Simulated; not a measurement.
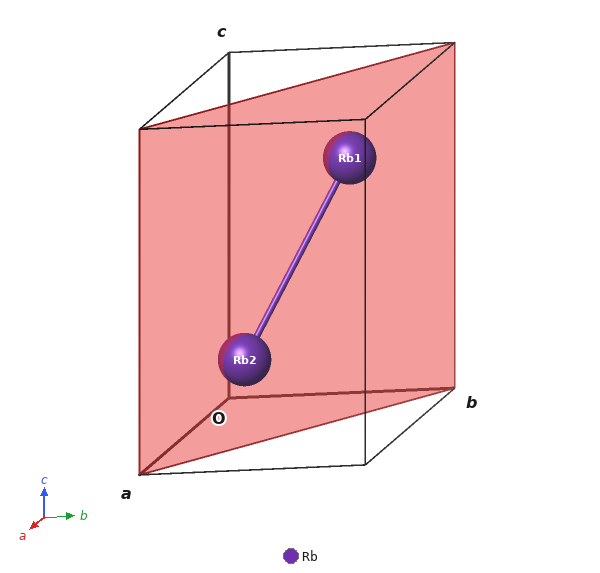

Crystal: Rb, the geometry relaxed at fixed volume with DFT PBE, spin-orbit coupling, plane waves, PAW; the starting structure was generated, so it need not be a known form of this composition. The shaded plane is a symmetry element of the crystal. The drawing is computed from the coordinates (standard cell, symmetry found to 0.002 Å).

a = 5.057 Å, b = 5.057 Å, c = 8.260 Å, α = 90.00°, β = 90.00°, γ = 120.00°.

```json
{"atom": "Rb1", "x": "0.3333", "y": "0.6667", "z": "0.7500"}
{"atom": "Rb2", "x": "0.6667", "y": "0.3333", "z": "0.2500"}
```

Question: Is it a mirror or a glide plane, and what is the operation?

Answer: It is a mirror plane, parallel to (1 1 0), through (1/2, 1/2, 1/2): x, y, z → −y+1, −x+1, z.

Question: Onto which atom does it carry each atom (up to whole multiples of a, b and c)?

Answer: Rb1 → Rb1, Rb2 → Rb2.

Question: What is the crystal's space group?

Answer: P6₃/mmc, No. 194.

Cost: the PBE fixed-volume relaxation with spin-orbit coupling behind this (2 atoms in its input) took 21 s on 4 threads (processor not recorded). The program was a development build.
